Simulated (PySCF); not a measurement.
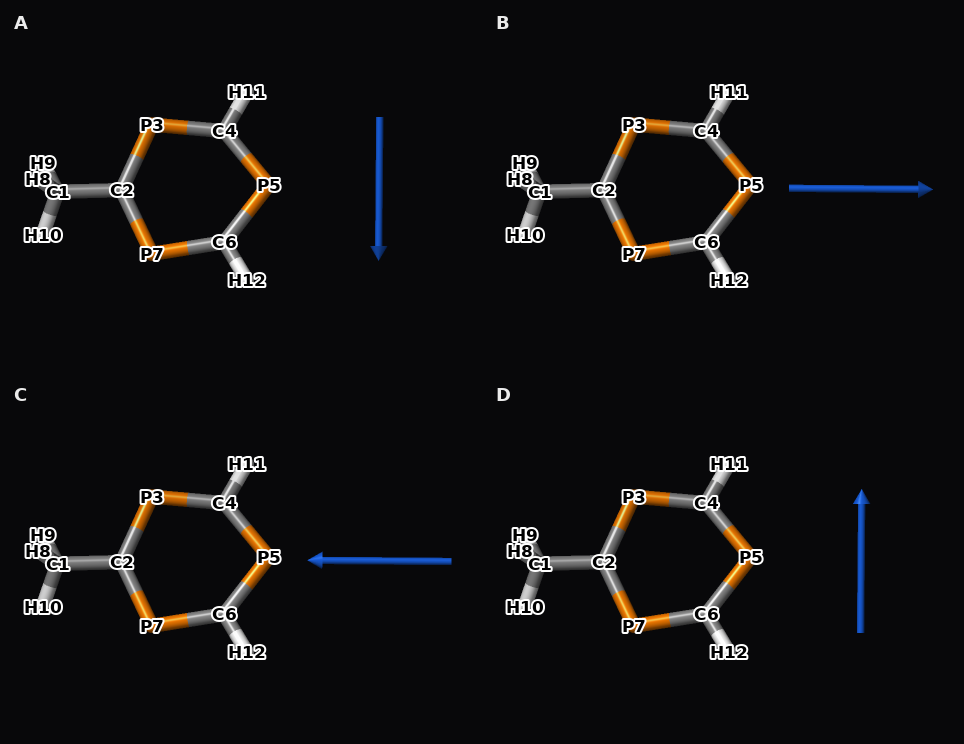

The same molecule four times, each with an arrow. The computed structure is the end point of a GFN2-xTB optimisation. No frequency run is at hand to confirm it as a minimum. Method: PBE0/pcSseg-1, gas phase (PySCF 2.14.0).

**Which arrow points along the dipole moment, from the negative to the positive end?**

C. The dipole moment is 0.73 D; it points from the side of P5 to the side of H8, H9, H10 (the outermost atoms at the two ends).

The geometry is semi-empirical. Around P such bond lengths and angles can be off by a tenth of an ångström or more and by several degrees, and values that hang on the shape move with them.

Cost: the PBE0/pcSseg-1 NMR shielding run behind this (12 atoms in its input) took 19 s on one thread (processor not recorded).
